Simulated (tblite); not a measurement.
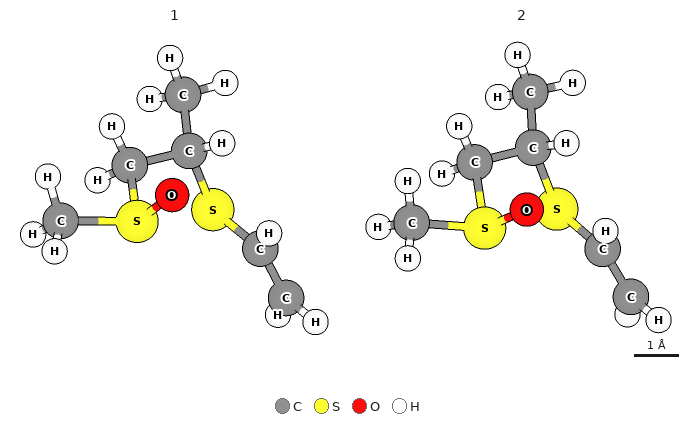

Two geometries of C$_{6}$H$_{12}$OS$_{2}$, drawn at one scale. One is the start of a relaxation, the other its converged end. The picture is a ball-and-stick view, seen at a tilt.

Level of theory: GFN2-xTB geometry optimisation, gas phase in tblite 0.8.0. 

### Which of the two is the end point?

Structure 2 is the relaxed one. The energy falls by 4.61 kcal/mol in 106 geometry steps. The O atom moves most after the best rigid fit: 0.52 Å. Largest moves by element: O 0.52 Å, H 0.37 Å, S 0.32 Å, C 0.19 Å. Some distances before and after: C–S 1.811 → 1.845 Å, C–S 1.829 → 1.860 Å, O–S 1.493 → 1.464 Å, C–C 1.348 → 1.322 Å. Bond angles that change, for instance: S–C–H 120.0° → 114.3°, S–C–H 110.5° → 106.4°, C–C–S 111.5° → 108.3°. The run took 3.1 s on 1 thread of AMD EPYC, with other jobs on the host.
